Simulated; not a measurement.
# Ge₂P (doublet): trial inputs and their diagnosis at a displaced geometry (v2)

2 inputs are run for Ge₂P (doublet) as typed; the log has to tell whether the result can be used and what must change.

The runs use an electronic-structure code, Gaussian basis; the settings change from run to run.

23 further runs of the same task are left out: 4 for a known fault of the program, 12 that didn't finish, 7 set aside as unsound or not needed. Runs told in other sessions of the task aren't counted.

## 1. The geometry

The geometry is a PBE0/def2-TZVP stationary point (not a proven minimum) with its atoms shifted at random (size 0.100 Å). No spin-orbit coupling is included. The filled d shell of Ge may be among the frozen orbitals whatever the setting's name suggests.

3 atoms, charge 0, spin multiplicity 2.

Atoms are counted from 1 here; the program's logs count them from 0.

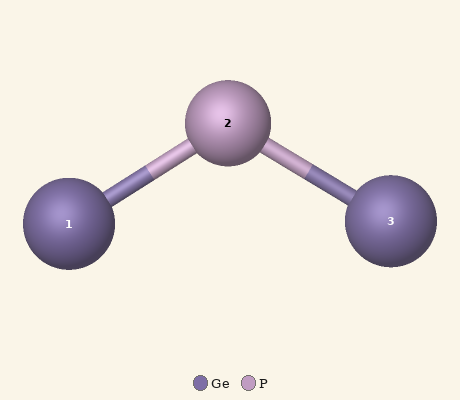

The geometry (germanium purple, phosphorus pink); atoms are numbered from 1 in the order of the file.

## 2. Attempt 1

The input, in.yaml:

```yaml
crystal:
  periodic: [false, false, false]
  atoms:
    - {symbol: Ge, position_ang: [0.065346, -0.188626, 1.858357]}
    - {symbol: P, position_ang: [-0.099528, 0.941137, 0.008150]}
    - {symbol: Ge, position_ang: [-0.022907, -0.212676, -1.861832]}
basis:
  gaussian: {orbitals: STO-3G}
magnetization: {spin_polarized: false, initial_magnetization: 1}
correlation: {active_space: {window: {electrons: 3, orbitals: 3}, states: [{multiplicity: 2, weights: [1, 1]}], root: 5}}
```

Launch:

```bash
dft run in.yaml --threads 1 --pin off --events-out ev --progress --plain --max-ram 2393MiB
```

The program printed:

```text
Error: the active space averages no state 5, counted from zero
```

Run time: 0.03 s. Hardware: 1 thread of Intel Xeon at 2.80GHz, shared host.

**Diagnosis.** The run was refused. The root asked for lies beyond the states averaged. Fix: average more states or name a lower root.

## 3. Attempt 2

The input, in.yaml:

```yaml
crystal:
  periodic: [false, false, false]
  atoms:
    - {symbol: Ge, position_ang: [0.065346, -0.188626, 1.858357]}
    - {symbol: P, position_ang: [-0.099528, 0.941137, 0.008150]}
    - {symbol: Ge, position_ang: [-0.022907, -0.212676, -1.861832]}
basis:
  gaussian: {orbitals: cc-pVDZ}
magnetization: {spin_polarized: false, initial_magnetization: 2}
correlation: {method: mp2, electrons: valence}
```

Launched as before.

The program printed:

```text
Error: a molecule whose nuclei and cores have a total charge of 79 cannot have a net charge of 0 together with 2 unpaired electrons
```

Wall time 0.03 s (1 thread of Intel Xeon at 2.80GHz, shared host).

Diagnosis: The run was refused. The number of unpaired electrons doesn't fit the electron count. Fix: make charge and initial_magnetization agree.

## 4. Summary

| attempt | level | ended | cause | time |
| --- | --- | --- | --- | --- |
| 1 | CASSCF(3,3)/STO-3G | refused | the root asked for lies beyond the states averaged | 0.03 s |
| 2 | MP2 on ROHF/cc-pVDZ | refused | the number of unpaired electrons doesn't fit the electron count | 0.03 s |

2 refused.
